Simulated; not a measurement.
# Quasiparticle gap of SnTe (puckered layers in the stacking of the orthorhombic crystal), part 2 of 2

Wanted: the fundamental gap of SnTe (puckered layers in the stacking of the orthorhombic crystal) with a many-body correction, and what it costs.

PBE, then G0W0 on it, plane waves, PAW. Known limits of the many-body steps: not at the basis limit; coarse mesh for a sheet; no spin-orbit coupling.

So far: Starting point; Relaxation.

## 3. The PBE band structure

Levels along a band path, at the cheap level, show where the edges lie and whether the meshes to come will hold them.

This step: DFT, PBE, plane waves, PAW; PAW set soft_1.

The cell differs from the one that the last finished run ended in (c 45.500 → 41.600 Å).

Contents of input.yaml:

```yaml
crystal:
  lattice:
    - [4.6996032096, 0.0, 0.0]
    - [0.0, 4.544719793, 0.0]
    - [0.0, 0.0, 41.6]
  atoms:
    - { symbol: Sn, position: [0.0794067284, 0.25, 0.3905027063] }
    - { symbol: Sn, position: [0.5813456068, 0.75, 0.4603945484] }
    - { symbol: Te, position: [0.5175061868, 0.75, 0.3897058826] }
    - { symbol: Te, position: [0.0158126123, 0.25, 0.4604911314] }
    - { symbol: Sn, position: [0.9205932716, 0.75, 0.6094972937] }
    - { symbol: Sn, position: [0.4186543932, 0.25, 0.5396054516] }
    - { symbol: Te, position: [0.4824938132, 0.25, 0.6102941174] }
    - { symbol: Te, position: [0.9841873877, 0.75, 0.5395088686] }
  periodic: [true, true, false]
kpoints:
  mp_grid: { grid: [4, 4, 1] }
  band_path:
    path: [[0, 0, 0], [0.5, 0, 0], [0.5, 0.5, 0], [0, 0.5, 0], [0, 0, 0]]
    npoints: 10
hamiltonian:
  xc: pbe
  pseudopotentials: { kind: paw, paw: { folder: soft_1 } }
scf:
  occupations: { method: fermi_dirac, width: 0.02 }
  n_extra_bands: 6
output:
  eigenvalues: true
  forces: true
  stress: true
  write_density: true
  write_potential: true
  elf: true
  volumetric_format: npy
```

Command:

```console
> dft run input.yaml --threads 3 --pin off --max-ram 92160MiB --backend cuda --events-out ev --progress --plain --runs-dir out --devices 1 --max-vram 13GiB
```

Numbers of over 12 decimals in the logs are rounded to 6 here.

Log:

```text
[...]
GPUs: using 1 of 1 available (devices: 1).
[...]
GPU FFT provider: cuFFT
GPU libraries: cuBLAS 13.8.2, cuFFT 12.4.0, cuSOLVER 12.3.4
Crystal: 8 atoms, lattice volume = 888.509 Å³
Basis set: ecut = 420 eV, 17335 PW (Γ), exchange–correlation on 64×64×576 points (8 copies of the dense FFT grid, shifted against one another)
Bands: 66, of which v1, the nominal top of the filled ones, is band 60 counted from 1 (59 counted from 0)
Symmetry: 4 space group operations
[...]
k-points: 9 of 16
[...]
GPU buffer pool allocated for 294912 grid points (all kernels)
[...]
SCF iter  10: F=-52019.328265 eV  HF=-52019.328265 eV  |F-HF|=3.11e-8  |Δ(HF+E_count)|=   4.82e-8  Δρ=1.89e-6  dr2=4.46e-8  ethr=8.33e-11  ⟨swp⟩=25.4  Hψ=6809  notcnv=0
SCF 1 converged in 10 iterations: F = -52019.328265 eV  dr2 = 4.46e-8
[...]
NSCF: frozen V_eff on 41 k-points
SCF converged after 10 iterations
Free energy (F): -52019.328265 eV
[...]
Internal energy: -52019.328265 eV  (E = F + TS)
E sigma→0 (E₀):  -52019.328265 eV
Fermi energy:    -3.964373 eV
[...]
--- Forces (eV/Å), atoms counted from 1 ---
  atom   1  Sn     0.01060343    -0.00000000     0.01867937
  atom   2  Sn    -0.00466413    -0.00000000    -0.05183821
  atom   3  Te    -0.00976436     0.00000000     0.00661053
  atom   4  Te     0.02523557     0.00000000    -0.05562517
  atom   5  Sn    -0.01060343     0.00000000    -0.01867937
  atom   6  Sn     0.00466413     0.00000000     0.05183821
  atom   7  Te     0.00976436    -0.00000000    -0.00661053
  atom   8  Te    -0.02523557    -0.00000000     0.05562517
  max |Σ_I F_I| component: 1.39e-17 eV/Å
--- 2D stress c σ (N/m, compression-positive) ---
       -0.280782      -0.000000       0.000000
       -0.000000       0.070350       0.000000
        0.000000       0.000000       0.000000
  P = ½ c Tr σ = -0.1052 N/m
--- Band table (eV; the first three rows and the last of 9) ---
  k-point 0: bands = [... 56 lower, -5.8956, -5.8002, -5.0858, -4.8023, -3.3145, -2.0369, -1.7519 (-1.7519°), -1.6746 (-1.6746°), ... 2 higher]
  k-point 1: bands = [... 56 lower, -5.4136, -5.2827, -4.9867, -4.9654, -3.2044, -2.7519, -2.4783, -2.2598, ... 2 higher]
  k-point 2: bands = [... 56 lower, -5.1072, -5.1072, -4.8256, -4.8256, -3.2755, -3.2755, -3.0522, -3.0522, ... 2 higher]
  k-point 8: bands = [... 56 lower, -6.0299, -6.0299, -5.7948, -5.7948, -1.8391, -1.8391, -1.7036, -1.7036, ... 2 higher]
  ° read free of the cell's end (the report's vacuum.weakly_bound_levels)
```

Elapsed: 15 s, on 1 × NVIDIA H100 80GB HBM3 (shared by 6 runs) with 3 threads of AMD EPYC 7R13 (Zen 3), shared host; peak memory 1.4 GiB.

Numbers from this step:

```
filled bands                    : 60
gap                             : 0.6995 eV
valence top at                  : k = (0.400, 0.000, 0.000)
conduction bottom at            : k = (0.400, 0.000, 0.000)
least direct gap                : 0.6995 eV
cell height                     : 41.6 Å
thickness between outer atoms   : 9.176 Å
ionisation potential (top face) : 4.211 eV
electron affinity (top face)    : 3.512 eV
```

The gap is direct, at (0.400, 0.000, 0.000).

The electronic bands at the labelled points (eV, zero at the top of the highest nominally filled band):

```tsv
point	band 57	band 58	band 59	band 60	band 61	band 62	band 63	band 64
Γ	-1.68	-1.59	-0.87	-0.59	0.90	2.17	2.46	2.54
X	-0.73	-0.56	-0.39	-0.37	0.92	1.01	1.04	1.25
S	-1.82	-1.82	-1.58	-1.58	2.37	2.37	2.51	2.51
Y	-0.90	-0.90	-0.61	-0.61	0.94	0.94	1.16	1.16
Γ	-1.68	-1.59	-0.87	-0.59	0.90	2.17	2.46	2.54
```

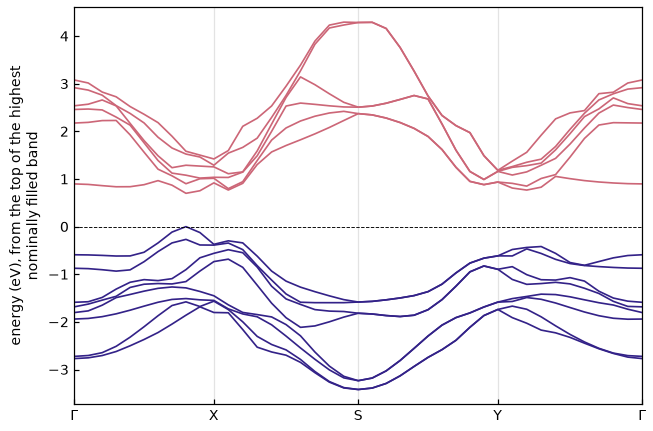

Electronic bands along the path; lines of filled and empty bands in two colours.

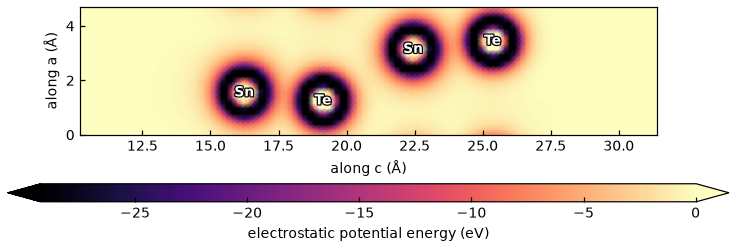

Electrostatic potential energy in the ca plane at fractional y = 0.250, with atoms of Sn and Te within 0.2 Å of it. With pseudopotentials it is smooth inside the atoms' cores, unlike the true potential. The map starts off the cell's origin, so that atoms lie inside it. The far vacuum is left out of the map.

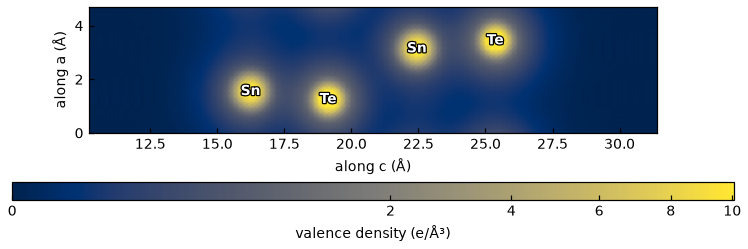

Valence density in the ca plane at fractional y = 0.250, with atoms of Sn and Te within 0.2 Å of it. It is the smooth field of the valence electrons, not physical close to the nuclei. The map starts off the cell's origin, so that atoms lie inside it. The colour scale is stretched toward low values. The far vacuum is left out of the map.

## 4. One-shot GW

Now the one-shot GW correction: screening in the RPA, then the self-energy of the levels asked for. This step takes PAW set soft_1 files.

This step: G0W0 on PBE, plane waves, PAW; PAW set soft_1.

input.yaml, the sections that differ from step 3:

```yaml
kpoints:
  mp_grid: { grid: [4, 4, 1] }
scf:
  occupations: { method: fixed }
  convergence: { dr2_threshold: 1.0e-10 }
gw:
  n_empty_bands: 1181
  ecut_chi: 70.0
  qp_bands: [v2, c2]
  qp_kpoints: band_edges
  screening: { model: contour_deformation }
# crystal, hamiltonian: as in step 3
# output: removed
```

Log:

```text
GPUs: using 1 of 1 available (devices: 1).
[...]
GPU FFT provider: cuFFT
GPU libraries: cuBLAS 13.8.2, cuFFT 12.4.0, cuSOLVER 12.3.4
Crystal: 8 atoms, lattice volume = 888.509 Å³
Basis set: ecut = 420 eV, 17335 PW (Γ)
Bands: 72, of which v1, the nominal top of the filled ones, is band 60 counted from 1 (59 counted from 0)
Symmetry: 4 space group operations
[...]
k-points: 9 of 16
[...]
GPU buffer pool allocated for 294912 grid points (all kernels)
[...]
SCF iter  13: F=-52019.328292 eV  HF=-52019.328292 eV  |F-HF|=1.96e-10  |Δ(HF+E_count)|=  2.91e-11  Δρ=3.87e-8  dr2=9.64e-11  ethr=1.00e-12  ⟨swp⟩=23.6  Hψ=4171  notcnv=0
SCF 1 converged in 13 iterations: F = -52019.328292 eV  dr2 = 9.64e-11
[...]
the band table was solved once the SCF had ended and its energy, with any forces and stress, was formed, with the checks that follow a solve (3572 applications of the Hamiltonian). They found nothing against the state; the energy, forces and stress were not computed again (output.eigenvalues in the input reference)
[...]
WARN: eigensolver did not converge (k=8): 2 band(s) unlocked after 6 eigensolves, warm-restarted (20 sweeps on the last) at ethr=1.92e-11 eV (storage-precision floor; scheduled 1.00e-12 eV) (lowest unlocked band 1244, counted from 0; max residual 6.01e-5 eV among the unlocked bands, 6.01e-5 eV over every band; other slots of this pass that fall short are told together in one closing line; warning suppressed until the next SCF loop or pass starts)
G₀W₀ screening: q 1/9
[... further progress lines ...]
SCF converged after 13 iterations
Free energy (F): -52019.328292 eV
[...]
Internal energy: -52019.328292 eV  (E = F + TS)
E sigma→0 (E₀):  -52019.328292 eV
Fermi energy:    -4.582825 eV
[...]
--- Band table (eV; the first three rows and the last of 9) ---
  k-point 0: bands = [... 56 lower, -5.8955, -5.8000, -5.0857, -4.8021, -3.3143, -2.0365, -1.7517 (-1.7517°), -1.6744 (-1.6744°), ... 8 higher]
  k-point 1: bands = [... 56 lower, -5.4134, -5.2825, -4.9866, -4.9652, -3.2042, -2.7518, -2.4781, -2.2597, ... 8 higher]
  k-point 2: bands = [... 56 lower, -5.1070, -5.1070, -4.8254, -4.8254, -3.2754, -3.2754, -3.0520, -3.0520, ... 8 higher]
  k-point 8: bands = [... 56 lower, -6.0298, -6.0298, -5.7947, -5.7947, -1.8389, -1.8389, -1.7034, -1.7034, ... 8 higher]
  ° read free of the cell's end (the report's vacuum.weakly_bound_levels)
--- G₀W₀: contour deformation, 7 samples at zero and on the imaginary axis and 1 off it, 16 q-points, 1181 empty bands' worth ---
  eigenvalues of the whole cell's RPA ε∞ on this k-mesh (on a slab, of 1 + 4πα/V) = 1.2731, 7.4167, 7.5072; static W/v taken at q = 0 is 0.291187
  band pass: the eigensolver left bands unlocked in 1 slot; of largest residual, k=8: 1 band unlocked, the lowest band 1245 (counted from 1), max residual 4.03e-5 eV over all its bands; `*` marks the rows of those k-points, and any row can be off: every row's sums read bands of every k-point
  bands read: the sum over 1241 bands ends inside a degenerate multiplet in 3 slots, whose members it reads at an even weight; the widest, k=2: bands 1241 to 1242 (counted from 1) at 1/2 each
  gw.qp_kpoints: band_edges: 6 of 9 stored k-points solved, in 1 pass; an edge of the gap read off the rows below is read off those points alone
    valence top: of the k-points left out ik 7 came nearest to being solved in a further pass, in band 60 (counted from 1, as in the quasiparticle table): it holds the edge there only if its correction is more favourable than any solved in that band by at least 0.773 eV; those differ by 0.101 eV
    conduction bottom: of the k-points left out ik 7 came nearest to being solved in a further pass, in band 61 (counted from 1, as in the quasiparticle table): it holds the edge there only if its correction is more favourable than any solved in that band by at least 0.809 eV; those differ by 0.078 eV
    ik  band        ε_KS         Σx   Σc(E_QP)       V_xc       Z   E_QP_lin       E_QP  E_QP is
     0    59     -5.0857   -14.6779     1.1876   -13.1845  0.7086    -5.3953    -5.3915  root
     0    60     -4.8021   -15.1467     1.1649   -13.6830  0.7127    -5.1042    -5.1009  root
     0    61     -3.3143    -7.3146    -3.0866   -10.4167  0.7303    -3.2989    -3.2989  root
     0    62     -2.0365    -6.3422    -3.4274    -9.8415  0.7259    -1.9656    -1.9646  root
     1    59     -4.9866   -14.7550     1.0018   -13.4762  0.7101    -5.2665    -5.2636  root
     1    60     -4.9652   -14.5933     0.8128   -13.5051  0.7163    -5.2433    -5.2407  root
     1    61     -3.2042    -7.1871    -3.1710   -10.3959  0.7308    -3.1664    -3.1664  root
     1    62     -2.7518    -8.1725    -3.2983   -11.5936  0.7274    -2.6286    -2.6291  root
     2    59     -4.8254   -13.7062     0.5262   -12.9064  0.7151    -5.1018    -5.0991  root
     2    60     -4.8254   -13.7062     0.5262   -12.9064  0.7151    -5.1018    -5.0991  root
     2    61     -3.2754    -8.6849    -2.9807   -11.7448  0.7291    -3.1960    -3.1962  root
     2    62     -3.2754    -8.6849    -2.9807   -11.7448  0.7291    -3.1960    -3.1962  root
     3    59     -4.9473   -14.6482     0.8101   -13.5785  0.7142    -5.2094    -5.2070  root
     3    60     -4.7493   -14.6138     0.7277   -13.6446  0.7156    -4.9928    -4.9908  root
     3    61     -3.3308    -7.0926    -3.1345   -10.2559  0.7328    -3.3019    -3.3019  root
     3    62     -2.6488    -8.4404    -3.2910   -11.8546  0.7246    -2.5251    -2.5256  root
     4    59     -4.7716   -14.5286     0.8186   -13.4227  0.7134    -5.0619    -5.0589  root
     4    60     -4.6652   -14.8405     0.8076   -13.7613  0.7160    -4.9393    -4.9367  root
     4    61     -3.2860    -7.8422    -3.1980   -11.1340  0.7313    -3.1919    -3.1922  root
     4    62     -3.0372    -8.1277    -3.2547   -11.5063  0.7256    -2.9127    -2.9133  root
     6    59     -4.5995   -13.5647     0.2483   -13.1123  0.7190    -4.8050    -4.8036  root
     6    60     -4.5828   -13.2176     0.1138   -12.9057  0.7261    -4.7821    -4.7809  root
     6    61     -3.2927    -9.4407    -2.6416   -12.1098  0.7275    -3.2651    -3.2651  root
     6    62     -3.1970    -8.3090    -3.0935   -11.4985  0.7280    -3.1008    -3.1011  root
```

The job ended after 98 s (1 × NVIDIA H100 80GB HBM3 (shared by 6 runs) with 3 threads; peak memory 6.8 GiB; 2.7 min of CPU time).

Numbers from this step:

| Quantity | Value |
| --- | --- |
| bands summed | 1241 |
| plane waves in the screening matrix | 1177 |
| q-points in the mesh | 16 |
| G0W0 gap on the mesh | 1.479 eV |
| k of the valence top | -0.5, 0, 0 |
| k of the conduction bottom | 0.25, 0, 0 |
| starting gap on the mesh | 1.252 eV |
| Z at the valence top | 0.7261 |
| Z at the conduction bottom | 0.7328 |
| least direct G0W0 gap on the computed points | 1.516 eV |

The gap on the mesh goes from 1.25 eV to 1.48 eV, a correction of +0.23 eV. Between the two edge states, bare exchange in place of the xc potential would open the gap by 3.48 eV, and correlation takes back 3.25 eV. The start differs from the 0.70 eV found before because this mesh misses an edge.

Limits: finite bands, cutoff and mesh; coarse mesh for a sheet; no spin-orbit coupling. v1 is the top filled band, c1 the lowest empty one. Levels before and after the correction, in eV, zero at the valence-band top of each column:

```tsv
	conduction bottom	valence top
Kohn-Sham	1.25	0.00
G0W0	1.48	0.00
```

```tsv
	level	occupation	energy (eV)
Kohn-Sham	(0.25 0 0) v2	2	-0.364
Kohn-Sham	(0.25 0 0) v1	2	-0.166
Kohn-Sham	(0.25 0 0) c1	0	1.252
Kohn-Sham	(0.25 0 0) c2	0	1.934
Kohn-Sham	(-0.5 0 0) v2	2	-0.017
Kohn-Sham	(-0.5 0 0) v1	2	0.000
Kohn-Sham	(-0.5 0 0) c1	0	1.290
Kohn-Sham	(-0.5 0 0) c2	0	1.386
G0W0	(0.25 0 0) v2	2	-0.426
G0W0	(0.25 0 0) v1	2	-0.210
G0W0	(0.25 0 0) c1	0	1.479
G0W0	(0.25 0 0) c2	0	2.255
G0W0	(-0.5 0 0) v2	2	-0.023
G0W0	(-0.5 0 0) v1	2	0.000
G0W0	(-0.5 0 0) c1	0	1.516
G0W0	(-0.5 0 0) c2	0	1.680
```

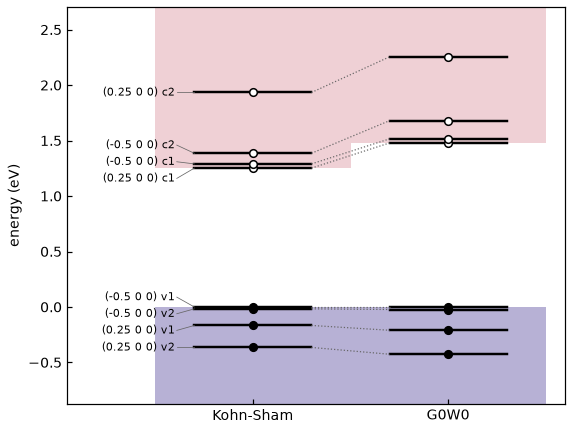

Levels before and after the correction. Shaded: valence and conduction bands. Filled marks are occupied levels, open marks empty ones.

The parts of the quasiparticle energy at the two band edges (eV; QP = start + Σx + Σc − Vxc):

```tsv
run	edge	start	Σx	Σc	Vxc	Z	QP
G0W0	valence top	-4.58	-13.22	0.11	-12.91	0.73	-4.78
G0W0	conduction bottom	-3.33	-7.09	-3.13	-10.26	0.73	-3.30
```

## 5. Spin-orbit coupling

The many-body steps leave out spin-orbit coupling, so its effect is taken from a two-component run, with twice the bands.

This step: DFT, PBE with spin-orbit coupling, plane waves, PAW; PAW set soft_1.

Edit input.yaml of step 4 so:

```diff
@@ -17,13 +17,26 @@
   mp_grid: { grid: [4, 4, 1] }
+  band_path:
+    path:
+      - [0.0, 0.0, 0.0]
+      - [0.5, 0.0, 0.0]
+      - [0.5, 0.5, 0.0]
+      - [0.0, 0.5, 0.0]
+      - [0.4, 0.0, 0.0]
+    npoints: 1
 hamiltonian:
   xc: pbe
-  pseudopotentials: { kind: paw, paw: { folder: soft_1 } }
+  pseudopotentials: { kind: paw_fr, paw: { folder: soft_1 } }
 scf:
-  occupations: { method: fixed }
-  convergence: { dr2_threshold: 1.0e-10 }
-gw:
-  n_empty_bands: 1181
-  ecut_chi: 70.0
-  qp_bands: [v2, c2]
-  qp_kpoints: band_edges
-  screening: { model: contour_deformation }
+  occupations: { method: fermi_dirac, width: 0.02 }
+  n_extra_bands: 12
+magnetization:
+  noncollinear: true
+  spin_orbit: true
+output:
+  eigenvalues: true
+  forces: true
+  stress: true
+  write_density: true
+  write_potential: true
+  elf: true
+  volumetric_format: npy
```

Log:

```text
[...]
GPUs: using 1 of 1 available (devices: 1).
[...]
non-collinear run that drives no moment, with spin-orbit: no starting moment large enough to seed its density (crystal.atoms[].spin), no starting occupations that ask for one, no magnetisation constraint and no magnetic field, so the semilocal B_xc is pinned to zero
[...]
GPU FFT provider: cuFFT
GPU libraries: cuBLAS 13.8.2, cuFFT 12.4.0, cuSOLVER 12.3.4
Crystal: 8 atoms, lattice volume = 888.509 Å³
Basis set: ecut = 420 eV, 17335 PW (Γ), exchange–correlation on 64×64×576 points (8 copies of the dense FFT grid, shifted against one another)
Bands: 132, of which v1, the nominal top of the filled ones, is band 120 counted from 1 (119 counted from 0)
Symmetry: 4 space group operations + 4 with time reversal
[...]
k-points: 9 of 16
Projection manifold: j_resolved (fully-relativistic pseudo-atomic orbitals)
[...]
GPU buffer pool allocated for 294912 grid points (all kernels)
[...]
SCF iter   1: F=—  HF=-52039.021916 eV  |F-HF|=—  |Δ(HF+E_count)|=         —  Δρ=8.77e-3  dr2=1.39e0  dr2_m=0.00e0 (ungated)  ethr=1.15e-3  |M|=0.00e0 ∫|m|=0.00e0 μB  |m|>n=0.0e0 m-floor=0.0e0 τ_xc=0.0e0  β_m=0.30  ⟨swp⟩=2.0  Hψ=4650  notcnv=0
[...]
spin=Noncollinear: Resta preconditioning applied to the charge; magnetization (m_x, m_y, m_z) channels mix plain (no charge-response kernel on spin).
[...]
site 4: m = (+0.0000, +0.0000, +0.0000) μB, |m| = 0.0000 μB  (R = 1.21 Å)
  site 5: m = (+0.0000, +0.0000, +0.0000) μB, |m| = 0.0000 μB  (R = 1.22 Å)
  site 6: m = (+0.0000, +0.0000, +0.0000) μB, |m| = 0.0000 μB  (R = 1.22 Å)
  site 7: m = (+0.0000, +0.0000, +0.0000) μB, |m| = 0.0000 μB  (R = 1.21 Å)
Free energy (F): -52038.729161 eV
[...]
Internal energy: -52038.729161 eV  (E = F + TS)
E sigma→0 (E₀):  -52038.729161 eV
Fermi energy:    -3.980042 eV
[...]
--- Forces (eV/Å), atoms counted from 1 ---
  atom   1  Sn     0.02429828    -0.00000000     0.01274354
  atom   2  Sn     0.00703861    -0.00000000    -0.04170433
  atom   3  Te    -0.02346330     0.00000000    -0.00860882
  atom   4  Te     0.01330677     0.00000000    -0.04323099
  atom   5  Sn    -0.02429828     0.00000000    -0.01274354
  atom   6  Sn    -0.00703861     0.00000000     0.04170433
  atom   7  Te     0.02346330    -0.00000000     0.00860882
  atom   8  Te    -0.01330677    -0.00000000     0.04323099
  max |Σ_I F_I| component: 6.94e-18 eV/Å
--- 2D stress c σ (N/m, compression-positive) ---
       -0.225835      -0.000000       0.000000
       -0.000000       0.108010       0.000000
        0.000000       0.000000       0.000000
  P = ½ c Tr σ = -0.0589 N/m
--- Band table (eV; the first three rows and the last of 9) ---
  k-point 0: bands = [... 116 lower, -5.0108, -5.0108, -4.7202, -4.7202, -3.3290, -3.3290, -2.1118, -2.1118, ... 8 higher]
  k-point 1: bands = [... 116 lower, -4.9072, -4.9072, -4.8257, -4.8257, -3.2687, -3.2687, -2.7830, -2.7830, ... 8 higher]
  k-point 2: bands = [... 116 lower, -4.7876, -4.7876, -4.7876, -4.7876, -3.3295, -3.3295, -3.3295, -3.3295, ... 8 higher]
  k-point 8: bands = [... 116 lower, -5.7692, -5.7692, -5.7692, -5.7692, -1.8711, -1.8711, -1.8711, -1.8711, ... 8 higher]
  ° read free of the cell's end (the report's vacuum.weakly_bound_levels)
[key lines of the parts left out:]
SCF converged after 10 iterations
Magnetization: |M| = 0.0000 μB,  M = (+0.0000, +0.0000, +0.0000) μB
```

Wall time 14 s (1 × NVIDIA H100 80GB HBM3 (shared by 6 runs) with 3 threads); peak memory 2.2 GiB; 17 s of CPU time.

Numbers from this step:

| Quantity | Value |
| --- | --- |
| gap | 0.6070 eV |
| valence top at | k = (0.400, 0.000, 0.000) |
| conduction bottom at | k = (0.400, 0.000, 0.000) |
| least direct gap | 0.6070 eV |
| cell height | 41.6 Å |
| thickness between outer atoms | 9.176 Å |
| ionisation potential (top face) | 4.169 eV |
| electron affinity (top face) | 3.562 eV |

The gap stands −0.09 eV against PBE.

With spin-orbit coupling the PBE gap goes from 0.699 eV to 0.607 eV, a change of −0.092 eV, read at the same corners and edge points and on the mesh. Added to the G0W0 gap, 1.479 eV, it gives 1.387 eV.

## 6. Summary of results

| Quantity | Value |
| --- | --- |
| PBE gap | 0.70 eV, direct |
| G0W0 gap on the mesh | 1.48 eV, from k = (-0.500, 0.000, 0.000) to k = (0.250, 0.000, 0.000) |
| with the spin-orbit change | 1.39 eV |
| GW settings | 4×4×1 mesh, 1181 empty bands, screening to 70 eV, PAW set soft_1 files |
| known limits | not at the basis limit; coarse mesh for a sheet |

**Reading.** The starting gap on the GW mesh lies 0.55 eV above that of the first step, which used other files or more points, so the gap over the zone is lower by roughly that much. The correction moves the gap on the mesh from 1.25 eV to 1.48 eV (+0.23 eV): the valence edge shifts by −0.20 eV and the conduction edge by +0.03 eV on the run's own scale; in a sheet such absolute shifts are far from their band limit. Z is 0.73 and 0.73 at the edges, as usual for well-defined quasiparticles. The GW step took 98 s, about 6.4 times the 15 s of the PBE step. Bands and cutoff are finite, so the gap is not at the basis limit. The miss can reach some tenths of an eV and take either sign; the mesh is an error of its own. The mesh in the plane is coarse for a sheet; gap and any exciton binding can still move on denser ones.

[Paths, hosts, dates, memory and timing lines, banners, echoed tables and standing remarks are left out of the program output.]

[Logs are printed without paths, hosts, clocks, repeated set-up lines and the standing remarks that a program may print on its own settings, such as how far it seeks lower states.]

[Runs of the session that timed out or met a known fault of the program may be left out.]

[Cells called generated may have been cut or substituted from an entry of the Crystallography Open Database or the Materials Project.]

[Hosts, paths, dates, database ids (printed as entryN), source tags and the programs' standing remarks are cut or masked in the printed files.]
